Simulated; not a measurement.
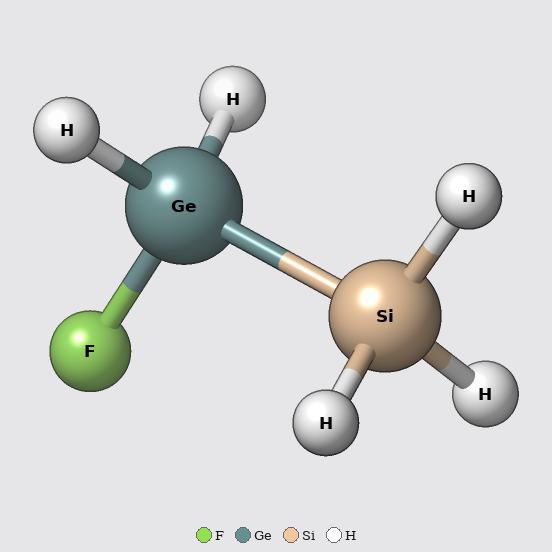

A ball-and-stick model of a molecule.

Computed geometry: PBE0-D4/def2-TZVP optimisation.

What does the picture show?

It has 8 atoms: 1 fluorine, 1 germanium, 5 hydrogen and 1 silicon (FGeH₅Si). SMILES: `[F][GeH2][SiH3]`. Among its groups: Si–H bond. This geometry has Cs symmetry. Coordination: 1 Ge tetrahedral; 1 Si tetrahedral.

The parts below concern this one geometry. Atoms keep their numbers from picture to picture.

Shape

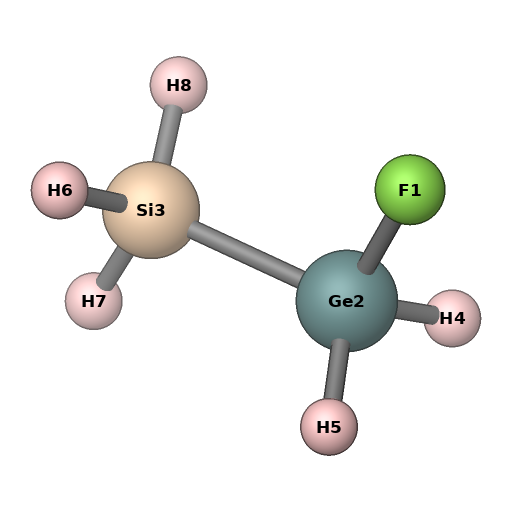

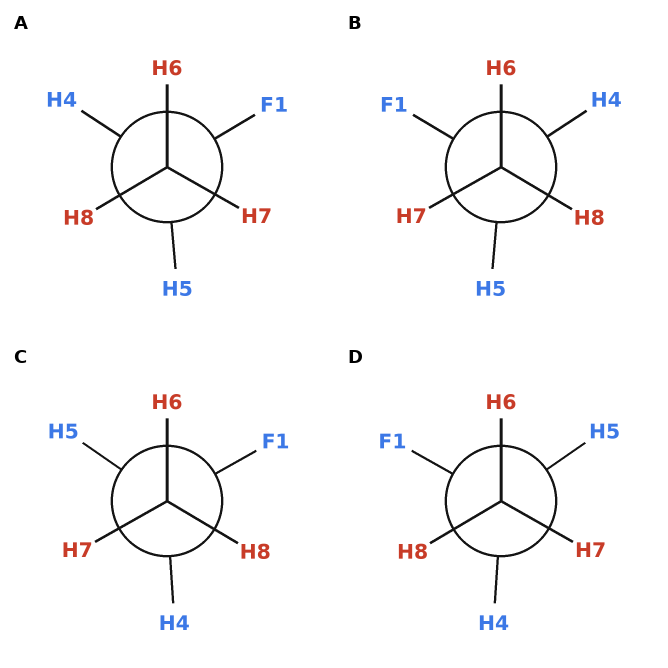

Depth is shown by fading: the farther an atom, the more it takes the colour of the background. Bonds that would overlap in a projection are set slightly apart.

Question: Which Newman projection shows the view along Si3–Ge2, with Si3 in front?

Answer: D. The torsion angle H6–Si3–Ge2–F1 is −61°, synclinal (gauche).

Levels of theory compared

Program: an electronic-structure code.

Compare vertical IP (eV) at these levels: B2PLYP (frozen core)/def2-TZVPP; B3LYP-D4/def2-TZVPP; PBE-D4/def2-TZVPP; PBE0-D4/def2-TZVPP; r2SCAN-D4/def2-TZVPP; ωB97M-V/def2-TZVPP; ωB97X-V/def2-TZVPP.

```
                          level  vertical IP (eV)
B2PLYP (frozen core)/def2-TZVPP             10.61
            B3LYP-D4/def2-TZVPP             10.60
              PBE-D4/def2-TZVPP             10.28
             PBE0-D4/def2-TZVPP             10.57
           r2SCAN-D4/def2-TZVPP             10.44
             ωB97M-V/def2-TZVPP             10.68
             ωB97X-V/def2-TZVPP             10.70
```

Charges

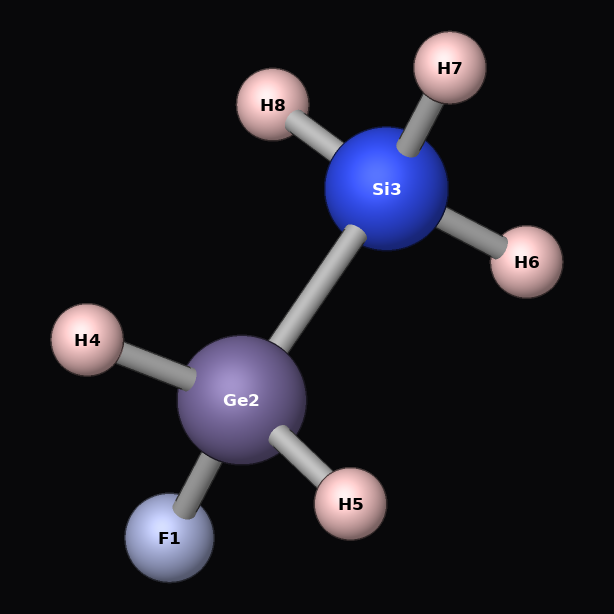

The questions are on Mulliken charges. Method: RKS r2SCAN-D4/def2-TZVPP.

Question: Which atom carries the highest charge (most positive or least negative)?

Answer: Ge2 (0.46 e).

Question: And the lowest?

Answer: F1 (−0.39 e).

List the Mulliken charges.

```json
{"atom": "F1", "value (e)": "−0.39"}
{"atom": "Ge2", "value (e)": "0.46"}
{"atom": "Si3", "value (e)": "0.13"}
{"atom": "H4", "value (e)": "−0.03"}
{"atom": "H5", "value (e)": "−0.03"}
{"atom": "H6", "value (e)": "−0.05"}
{"atom": "H7", "value (e)": "−0.05"}
{"atom": "H8", "value (e)": "−0.05"}
```

Vibrations

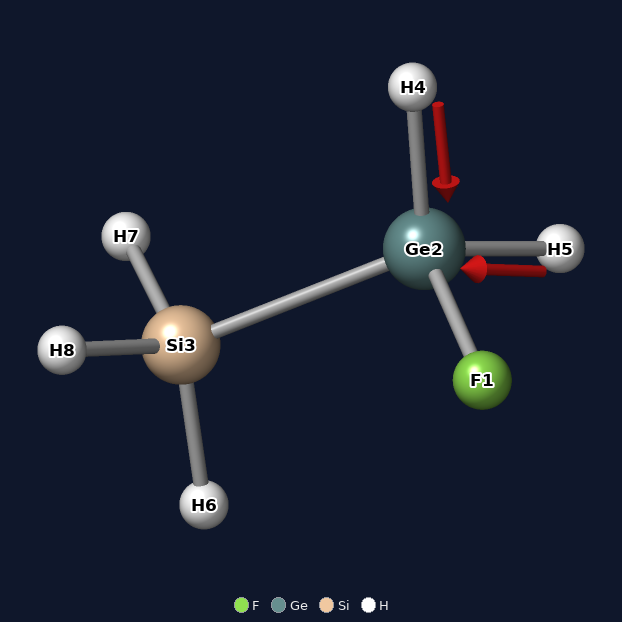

The arrows show one normal mode. Harmonic vibrations computed with RKS PBE0-D4/def2-TZVP at a stationary point of the same level.

Question: What kind of motion is it?

Answer: Mostly in-phase stretching of 2 Ge–H bonds.

Question: At what wavenumber does it lie?

Answer: 2143 cm⁻¹; it is mode 14 of 18 counted from the lowest.

Mulliken values depend strongly on the basis set and can even reverse the polarity of a bond.

Time and hardware: 16 timed runs behind this (inputs of 8 atoms) needed 2.1 to 82 s of wall time each (median 7.8 s), on 2 threads of AMD EPYC 7R13. For example: PBE-D4/def2-TZVPP single point, 2.1 s; r2SCAN-D4/def2-TZVPP single point, 4 s; wB97X-V/def2-TZVPP single point, 6.5 s; wB97M-V/def2-TZVPP single point, 9.5 s; wB97X-V/def2-TZVPP, 16 s; PBE0-D4/def2-TZVP vibrational analysis, 82 s. Launch command: `dft run in.yaml --threads 2 --pin off --events-out ev --progress --plain --max-ram 32768MiB --backend cpu`. Each time covers all that its run computed. The hosts were shared, and the program was a development build.
